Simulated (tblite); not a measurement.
# Relaxed scan, with input and output: Si₃N₃H₉

System: Si₃N₃H₉.
Method: GFN2-xTB relaxed scan under a harmonic restraint, gas phase (tblite 0.8.0).

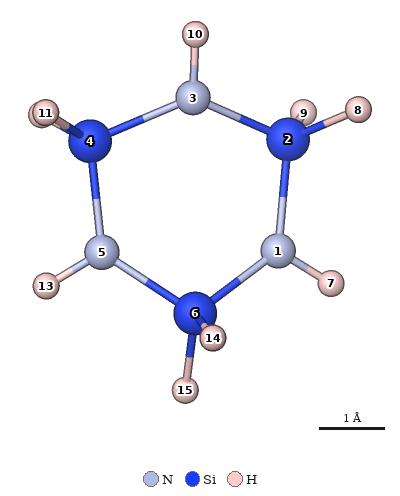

Figure 1. The structure (ball-and-stick view, seen at a tilt; atoms are numbered from 1 in the order of the input). Bond lengths as drawn: H–N 1.01 Å, H–Si 1.47 Å and N–Si 1.73 Å.

## Input
```
{"job": {"xc": "GFN2-xTB", "basis": "xTB", "coordinate": [["t", [6, 1, 5, 0], 0.3333333333333333], ["t", [1, 5, 6, 0], 0.3333333333333333], ["t", [5, 6, 1, 0], 0.3333333333333333]], "kind": "drive"}, "charge": 0, "multiplicity": 1}
N     -0.882508    -1.255630    -0.502582
Si     0.823272    -1.455685    -0.666396
N      1.564488    -0.105482     0.111599
Si     0.952515     1.494913     0.315778
N     -0.767610     1.371900     0.365782
Si    -1.758008    -0.041688     0.357084
H     -1.436293    -2.009331    -0.870437
H      1.295320    -2.660651     0.032552
H      1.140200    -1.521105    -2.102931
H      2.550877    -0.203802     0.278217
H      1.495166     1.999088     1.586619
H      1.314462     2.382326    -0.802236
H     -1.250348     2.237282     0.533478
H     -2.059042    -0.483279     1.730062
H     -2.986905     0.259132    -0.388500
```

The first line tells a small driver script what to run in tblite; the rest is the geometry in Å.

Hardware: 1 CPU thread, shared host.

Command:
```bash
OMP_NUM_THREADS=1 python <driver script> task.json out
```

## What the program printed
```
point  coordinate     E/eV
  0     -3.300     -508.69045
  1     -2.200     -508.69036
  2     -1.200     -508.68987
  3     -0.100     -508.68898
  4      1.000     -508.68839
  5      2.000     -508.68715
  6      3.100     -508.68624
  7      4.200     -508.68519
```

## Summary

```csv
quantity,value
outcome,converged
peak memory,0.19 GiB
```

Time and hardware: the tblite run behind this (15 atoms in its input) took 0.37 s on one thread of Arm Neoverse V2. The machine was shared with other jobs, which can slow a run.
